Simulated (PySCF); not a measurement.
# A workflow on ClH3SeSi (SMILES Cl[SiH2][SeH])

Wanted: an energy scan (M08-HX/SBKJC), then an energy scan (HF/ma-def2-SVP) of ClH3SeSi. The job is set up through a Python script.

Program for the calculation: PySCF 2.14.0.

## (1) The system as given

The species is ClH3SeSi (6 atoms), typed as a singlet with charge 0. SMILES: `Cl[SiH2][SeH]`. The coordinates come from a PBE0-D4/def2-TZVP relaxation.

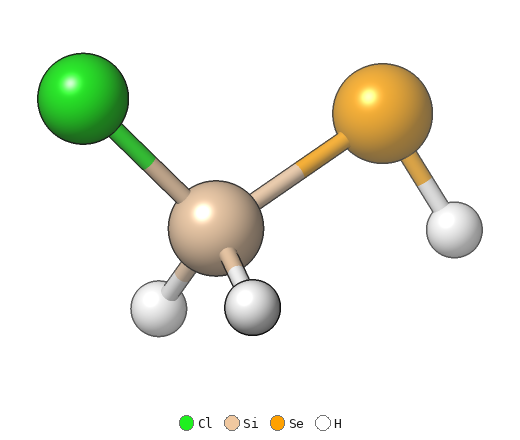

Viewed from a chosen angle; chlorine green, silicon light orange, selenium orange, hydrogen white.

## (2) An energy scan at M08-HX/SBKJC (density fitting with def2-universal-jkfit, core potential, SMD acetonitrile, max memory mb 1860) (run 1)

geometry.xyz

```xyz
6

Cl    -2.338100     0.106600    -0.077400
Si    -0.321100    -0.072300    -0.384700
Se     0.656200     0.318000     1.627200
H     -0.039300    -1.440900    -0.874100
H      0.088300     0.926300    -1.398200
H      1.996000     0.098300     1.060800
```

run.py

```python
import numpy
from pyscf import gto, dft, solvent
from scipy.spatial.transform import Rotation

molecule = gto.M(
    atom='geometry.xyz',
    verbose=3,
    ecp={'Cl': 'sbkjc', 'Si': 'sbkjc', 'Se': 'sbkjc'},
    basis='sbkjc',
    max_memory=1860,
)

x0 = molecule.atom_coords(unit='angstrom')
axis = x0[1] - x0[2]
r0 = 179.206  # dihedral 6-3-2-1 of the start, degrees
axis /= numpy.linalg.norm(axis)

scan, good = [], []
for r in [0, 20, 40, 60, 80, 100, 120, 140, 160, 180]:
    xyz = x0.copy()
    xyz[[0, 1, 3, 4]] = Rotation.from_rotvec(axis * numpy.radians(r - r0)).apply(x0[[0, 1, 3, 4]] - x0[1]) + x0[1]
    molecule.set_geom_(xyz, unit='angstrom')
    mf = dft.RKS(molecule, xc='hyb_mgga_x_m08_hx,mgga_c_m08_hx')
    mf = mf.density_fit(auxbasis='def2-universal-jkfit')
    mf = mf.SMD()
    mf.with_solvent.solvent = 'acetonitrile'
    mf.kernel()
    e_final = mf.e_tot
    scan.append((r, e_final))
    good.append(mf.converged)
    print('dihedral = %.1f deg   E = %.8f Eh   converged: %s' % (r, e_final, good[-1]))

e0 = min(e for r, e in scan)
print('angle   E - Emin (kcal/mol)')
for r, e in scan:
    print('%6.3f %10.3f' % (r, (e - e0) * 627.5095))
```

Command:

```
$ OMP_NUM_THREADS=1 python run.py
```

Output:

```text
converged SCF energy = -29.8864801547757
dihedral = 0.0 deg   E = -29.88648015 Eh   converged: True
converged SCF energy = -29.8872849026395
dihedral = 20.0 deg   E = -29.88728490 Eh   converged: True
converged SCF energy = -29.88894593489
dihedral = 40.0 deg   E = -29.88894593 Eh   converged: True
converged SCF energy = -29.8903354681843
dihedral = 60.0 deg   E = -29.89033547 Eh   converged: True
converged SCF energy = -29.8906682443588
dihedral = 80.0 deg   E = -29.89066824 Eh   converged: True
converged SCF energy = -29.8902278610784
dihedral = 100.0 deg   E = -29.89022786 Eh   converged: True
converged SCF energy = -29.8895757503028
dihedral = 120.0 deg   E = -29.88957575 Eh   converged: True
converged SCF energy = -29.889007135857
dihedral = 140.0 deg   E = -29.88900714 Eh   converged: True
converged SCF energy = -29.8887671425227
dihedral = 160.0 deg   E = -29.88876714 Eh   converged: True
converged SCF energy = -29.8887017105023
dihedral = 180.0 deg   E = -29.88870171 Eh   converged: True
angle   E - Emin (kcal/mol)
 0.000      2.628
20.000      2.123
40.000      1.081
60.000      0.209
80.000      0.000
100.000      0.276
120.000      0.686
140.000      1.042
160.000      1.193
180.000      1.234
```

It took 2.6 min on 1 thread of Intel Xeon at 2.70GHz, shared host; peak memory 0.47 GiB.

The scan, from its lowest point:

```tsv
H6–Se3–Si2–Cl1 (°)	energy (kJ/mol)
0.000	11.0
20.000	8.9
40.000	4.5
60.000	0.9
80.000	0.0
100.000	1.2
120.000	2.9
140.000	4.4
160.000	5.0
180.000	5.2
```

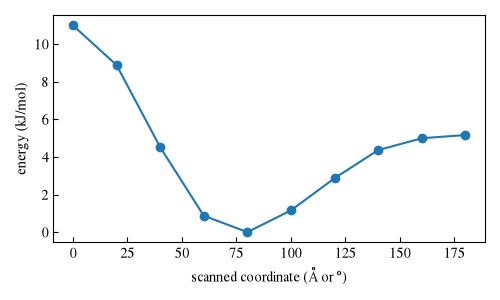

Energy along the scan.

## (3) An energy scan at HF/ma-def2-SVP (max memory mb 1860) (run 2)

start.xyz

```xyz
6

Cl    -2.338100     0.106600    -0.077400
Si    -0.321100    -0.072300    -0.384700
Se     0.656200     0.318000     1.627200
H     -0.039300    -1.440900    -0.874100
H      0.088300     0.926300    -1.398200
H      1.996000     0.098300     1.060800
```

input.py

```python
import numpy
from pyscf import gto, scf
from scipy.spatial.transform import Rotation

mol = gto.M(
    atom='start.xyz',
    spin=0,
    charge=0,
    max_memory=1860,
    basis='ma-def2-svp',
    verbose=3,
)

x0 = mol.atom_coords(unit='angstrom')
axis = x0[1] - x0[2]
r0 = 179.206  # dihedral 6-3-2-1 of the start, degrees
axis /= numpy.linalg.norm(axis)

scan, good = [], []
for r in [0, 20, 40, 60, 80, 100, 120, 140, 160, 180]:
    xyz = x0.copy()
    xyz[[0, 1, 3, 4]] = Rotation.from_rotvec(axis * numpy.radians(r - r0)).apply(x0[[0, 1, 3, 4]] - x0[1]) + x0[1]
    mol.set_geom_(xyz, unit='angstrom')
    calc0 = scf.RHF(mol)
    calc0.kernel()
    energy = calc0.e_tot
    scan.append((r, energy))
    good.append(calc0.converged)
    print('dihedral = %.1f deg   E = %.8f Eh   converged: %s' % (r, energy, good[-1]))

e0 = min(e for r, e in scan)
print('angle   E - Emin (kcal/mol)')
for r, e in scan:
    print('%6.3f %10.3f' % (r, (e - e0) * 627.5095))
```

Command:

```
$ OMP_NUM_THREADS=1 python input.py
```

Output:

```text
converged SCF energy = -3149.55691429946
dihedral = 0.0 deg   E = -3149.55691430 Eh   converged: True
converged SCF energy = -3149.55744253525
dihedral = 20.0 deg   E = -3149.55744254 Eh   converged: True
converged SCF energy = -3149.55848675601
dihedral = 40.0 deg   E = -3149.55848676 Eh   converged: True
converged SCF energy = -3149.55906020923
dihedral = 60.0 deg   E = -3149.55906021 Eh   converged: True
converged SCF energy = -3149.55879022864
dihedral = 80.0 deg   E = -3149.55879023 Eh   converged: True
converged SCF energy = -3149.55809961394
dihedral = 100.0 deg   E = -3149.55809961 Eh   converged: True
converged SCF energy = -3149.55772979829
dihedral = 120.0 deg   E = -3149.55772980 Eh   converged: True
converged SCF energy = -3149.5580820145
dihedral = 140.0 deg   E = -3149.55808201 Eh   converged: True
converged SCF energy = -3149.55880283105
dihedral = 160.0 deg   E = -3149.55880283 Eh   converged: True
converged SCF energy = -3149.55915951239
dihedral = 180.0 deg   E = -3149.55915951 Eh   converged: True
angle   E - Emin (kcal/mol)
 0.000      1.409
20.000      1.077
40.000      0.422
60.000      0.062
80.000      0.232
100.000      0.665
120.000      0.897
140.000      0.676
160.000      0.224
180.000      0.000
```

Run time: 23 s. Hardware: 1 thread of Intel Xeon at 2.70GHz, shared host; peak memory 0.15 GiB.

The scan, from its lowest point:

```tsv
H6–Se3–Si2–Cl1 (°)	energy (kJ/mol)
0.000	5.9
20.000	4.5
40.000	1.8
60.000	0.3
80.000	1.0
100.000	2.8
120.000	3.8
140.000	2.8
160.000	0.9
180.000	0.0
```

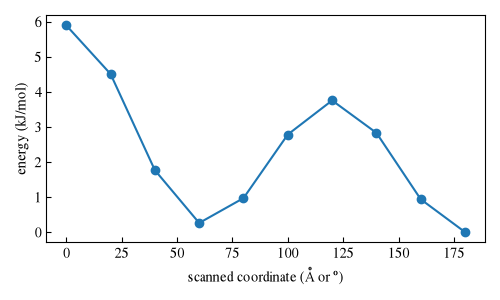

Energy along the scan.
